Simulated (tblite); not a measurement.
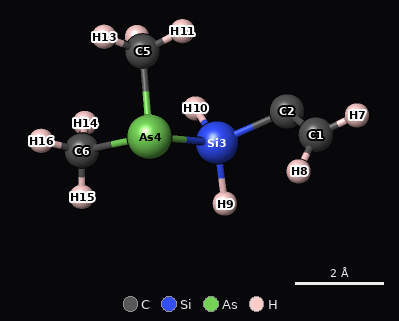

Starting structure of C$_{4}$H$_{10}$AsSi (multiplicity 2). A ball-and-stick model, seen at a tilt.

Method: tblite 0.8.0, GFN2-xTB geometry optimisation, gas phase.

```xyz
16

C     2.8801    1.2708    0.6487
C     2.0246    1.2797   -0.3920
Si    0.9716   -0.1881   -0.7535
As   -0.4118   -0.6215    1.0588
C    -1.5193    0.9779    0.7868
C    -1.6191   -1.8019    0.0282
H     3.4845    2.1505    0.8385
H     2.9623    0.4163    1.3087
H     1.8130   -1.3598   -1.0254
H     0.1347    0.1055   -1.9352
H    -0.9462    1.8767    1.0814
H    -1.8107    1.0720   -0.2860
H    -2.4402    0.9093    1.4096
H    -1.8914   -1.3280   -0.9349
H    -1.1047   -2.7551   -0.1708
H    -2.5350   -1.9952    0.6341
```

### Where does the relaxation end?

The energy falls by 0.360 eV in 152 geometry steps. The largest move after the best rigid fit is that of H8, 1.28 Å. By element the largest moves are H 1.28 Å, C 0.51 Å, Si 0.26 Å, As 0.25 Å. Among the contacts that change: Si3–As4 2.321 → 2.376 Å, C1–C2 1.347 → 1.299 Å, C5–H12 1.116 → 1.090 Å, C5–H11 1.106 → 1.089 Å. Bond angles that change, for instance: C1–C2–Si3 120.6° → 142.9°, H7–C1–H8 119.4° → 113.8°, C2–C1–H7 118.9° → 122.3°. Among other motions, groups turn about C2–Si3 by about 50°.

Final geometry:

```xyz
16

C     2.7251    1.5442    0.6690
C     2.2920    0.8522   -0.3421
Si    1.0729   -0.4224   -0.8227
As   -0.4123   -0.8578    0.9797
C    -1.3056    0.9030    0.9196
C    -1.7683   -1.8280   -0.0769
H     3.5313    2.2621    0.5766
H     2.3223    1.4616    1.6816
H     1.7652   -1.6587   -1.2208
H     0.3177    0.0766   -1.9907
H    -0.6217    1.6869    1.2427
H    -1.6504    1.1390   -0.0867
H    -2.1675    0.9116    1.5880
H    -2.0318   -1.2841   -0.9835
H    -1.4042   -2.8162   -0.3557
H    -2.6723   -1.9608    0.5188
```

After the run, drawn alike:

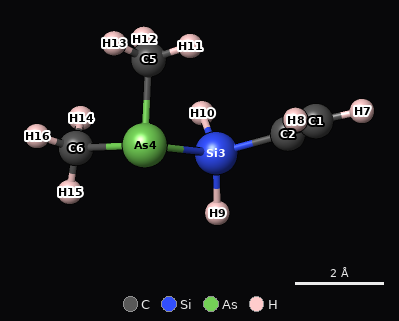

Time and hardware: the GFN2-xTB geometry optimisation behind this (16 atoms in its input) took 1 s of wall time on one thread of Intel Xeon Platinum 8488C, with a peak memory of 0.18 GiB. The host was shared, so the time is rough.
